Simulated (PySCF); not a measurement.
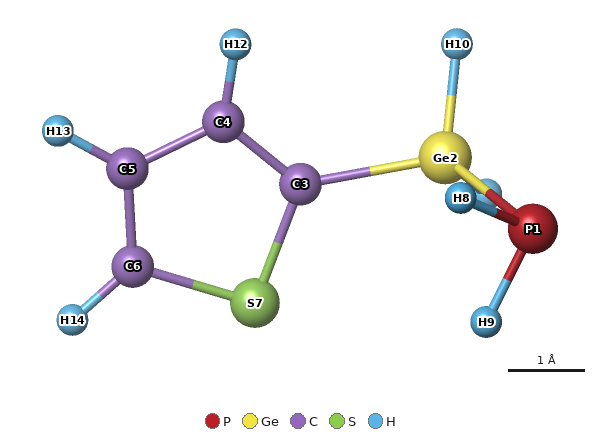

The structure as given in the input (ball-and-stick view, seen at a tilt; atoms are numbered from 1 in the order of the input). Sticks mark near contacts. Bond lengths as drawn: C–C 1.36 to 1.41 Å, C–Ge 1.94 Å, C–H 1.07 to 1.08 Å, C–S 1.72 to 1.73 Å, Ge–H 1.51 Å, Ge–P 2.30 Å and H–P 1.39 Å.

**Excited-state calculation of C₄H₇GePS**

System: C₄H₇GePS, SMILES [PH2][GeH2][c]1cccs1.
Method: TDA CAM-B3LYP/def2-SVPD, vertical, gas phase, core orbitals frozen in the response (PySCF 2.14.0).

The run did not end well. The geometry comes from this level: GFN2-xTB.

Input:
```
{"job": {"kind": "uv", "xc": "CAM-B3LYP", "basis": "def2-SVPD", "nstates": 6, "ntriplets": 5, "tda": true, "max_iter": 3, "scf": {"max_cycle": 73}}, "charge": 0, "multiplicity": 1}
P     -3.258824     0.404128     0.476097
Ge    -1.660383    -0.613944    -0.828457
C      0.167336    -0.133170    -0.371615
C      1.094293    -0.847281     0.325776
C      2.307000    -0.152111     0.521337
C      2.284079     1.090871    -0.021992
S      0.783312     1.429561    -0.783159
H     -2.547718     0.150464     1.643331
H     -2.668718     1.652967     0.322797
H     -1.743937    -2.115401    -0.715742
H     -1.878242    -0.291552    -2.284569
H      0.909819    -1.847820     0.679749
H      3.154601    -0.561049     1.042263
H      3.056706     1.833864    -0.027982
```

The first line tells a small driver script what to run in PySCF; the rest is the geometry in Å.

Hardware: 1 CPU thread, shared host.

Launched with:
```bash
OMP_NUM_THREADS=1 python <driver script> task.json out
```

What the program printed:
```
final grid: 119152 points
cycle   1  E = -2972.5779145522  dE =  5.472e-01  |g| = 4.625e-01  |ddm| = 6.295e+00
cycle   2  E = -2972.5871950529  dE = -9.281e-03  |g| = 4.647e-01  |ddm| = 1.580e+00
cycle   3  E = -2972.6168982162  dE = -2.970e-02  |g| = 4.528e-02  |ddm| = 8.888e-01
cycle   4  E = -2972.6172801018  dE = -3.819e-04  |g| = 3.401e-02  |ddm| = 2.070e-01
cycle   5  E = -2972.6175897673  dE = -3.097e-04  |g| = 4.769e-03  |ddm| = 8.908e-02
cycle   6  E = -2972.6175968031  dE = -7.036e-06  |g| = 1.214e-03  |ddm| = 1.347e-02
cycle   7  E = -2972.6175972695  dE = -4.664e-07  |g| = 7.349e-04  |ddm| = 4.271e-03
cycle   8  E = -2972.6175974385  dE = -1.691e-07  |g| = 2.213e-04  |ddm| = 1.835e-03
cycle   9  E = -2972.6175974565  dE = -1.800e-08  |g| = 9.257e-05  |ddm| = 6.721e-04
cycle  10  E = -2972.6175974599  dE = -3.376e-09  |g| = 3.608e-05  |ddm| = 3.130e-04
cycle  11  E = -2972.6175974604  dE = -5.139e-10  |g| = 1.025e-05  |ddm| = 1.242e-04
converged SCF energy = -2972.6175974604

Static polarisability (au): isotropic 119.977, principal 96.800 113.550 149.580

Singlet excitations
state   eV       nm        f      main configurations
  1   5.7042    217.4   0.30813   H->L 0.82
  2   5.9696    207.7   0.14621   H-1->L 0.70, H->L 0.10
  3   6.2404    198.7   0.00373   H->L+2 0.47, H->L+1 0.23
  4   6.4001    193.7   0.00074   H-1->L+2 0.54, H-1->L+3 0.12
  5   6.4749    191.5   0.02525   H->L+1 0.56, H->L+2 0.15, H->L+3 0.13
  6   6.7310    184.2   0.02039   H->L+5 0.32, H-2->L+5 0.17, H->L+3 0.17

Triplet excitations (Tamm-Dancoff, eV): 3.7074 4.5205 5.4147 5.8584 5.8894
```

What the run reported:

| quantity | value |
| --- | --- |
| outcome | not converged |
| total energy | −2972.617597 hartree |
| HOMO | −8.05 eV |
| LUMO | 0.25 eV |
| dipole moment | 1.25 D |
| mean polarisability | 119.98 a.u. |
| lowest singlet excitation | 5.70 eV |
| wall time | 44 s |
| peak memory | 1.1 GiB |

What went wrong:

Some settings of this run were drawn to be unusual or wrong. The run did not converge. At least one of its steps failed, so the values that rest on that step are not results. Spin–orbit coupling is left out, which matters for the heavy atoms. Checks after the run noted: response equations did not converge.

Hardware used: one thread of Arm Neoverse V1. The machine was shared with other jobs.
